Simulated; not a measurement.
**CBFSi: density, localisation and related maps**

Input

```
crystal:
  periodic: [false, false, false]
  atoms:
    - {symbol: C, position_ang: [0.000000, 0.000000, -0.590524]}
    - {symbol: B, position_ang: [0.000000, 0.000000, 0.789347]}
    - {symbol: F, position_ang: [0.000000, 0.000000, 2.073253]}
    - {symbol: Si, position_ang: [0.000000, 0.000000, -2.272076]}
basis:
  gaussian:
    orbitals: def2-TZVPD
output: {forces: true, orbitals: {seedname: orbitals}}
hamiltonian:
  xc: {name: PBE0}
```

Launched as:

```sh
dft run input.yaml --threads 1 --pin off --max-ram 2610MiB --events-out events.jsonl --progress --plain --runs-dir runs
```

Geometry: r2SCAN-D4/def2-SVP.

These are results of isolated molecule in a Gaussian basis; Kohn-Sham density functional theory, functional PBE0, not measurements.

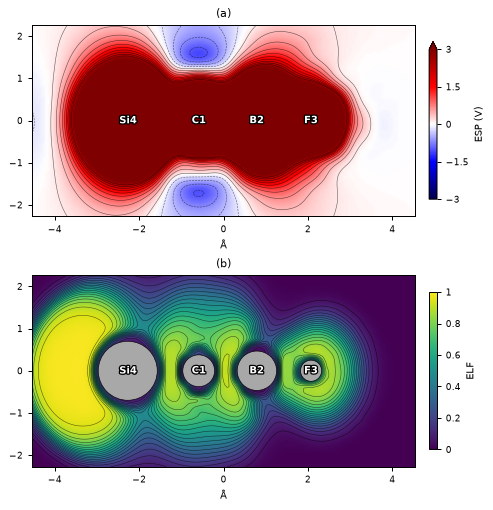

Figure 1. (a) electrostatic potential; (b) electron localisation function on a plane that holds the molecular axis. Grey discs cover the atomic cores in the ELF map.

**Interpret the plot.**

- Atoms in the plane: C, B, F and Si.
- B–F (1.28 Å): the ELF peaks at about 0.85 between the atoms: a short, strongly polar bond.
- C–B (1.38 Å): the ELF peaks at about 0.90 between the atoms, as expected for localised, covalent bonding.
- C–Si (1.68 Å): the ELF peaks at about 0.90 between the atoms; a covalent bond.
- The ELF also peaks beside F3 and Si4, away from the bonds: lone-pair regions.
- In this plane, outside the dense part of the molecule, the potential is most negative (−1.1 V) near C1.

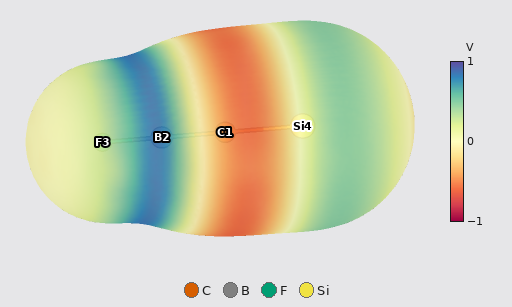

Figure 2. The molecular electrostatic potential painted on the density surface at 0.001 e/bohr³, seen at a tilt; the colour scale runs from red (negative) to blue (positive).

**Where is the surface potential most negative and most positive?**

The most negative region (about −0.6 V) lies over C1, the most positive (about +0.9 V) over B2.

**How polar is the molecule by this calculation?**

Its dipole moment is 0.16 D.

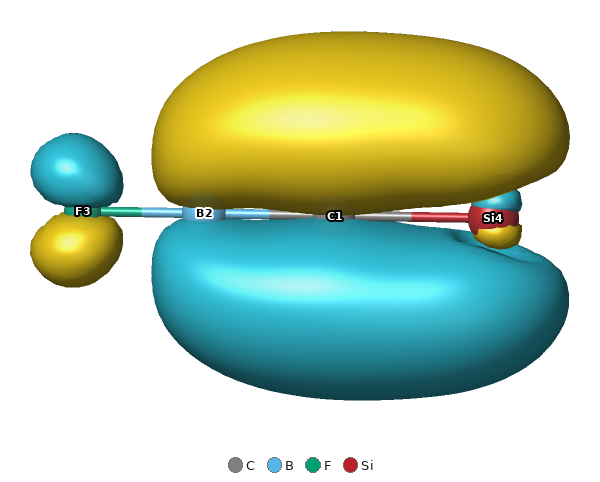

Figure 3. The HOMO at ±0.08 Å⁻³ᐟ² (yellow and cyan are the two phases), seen from one side.

**Describe this orbital and give its energy.**

Its weight (Hirshfeld) is mainly on C1 (about 50 %), Si4 (about 25 %) and B2 (about 20 %). It is one of a degenerate set, so its orientation is arbitrary. Its energy is −7.26 eV.

Timing: the run behind this (4 atoms in its input) took 8.7 s (wall time) on one thread of Intel Xeon at 2.5 GHz (Skylake/Cascade Lake). The host was shared with other jobs. The program was a development build.
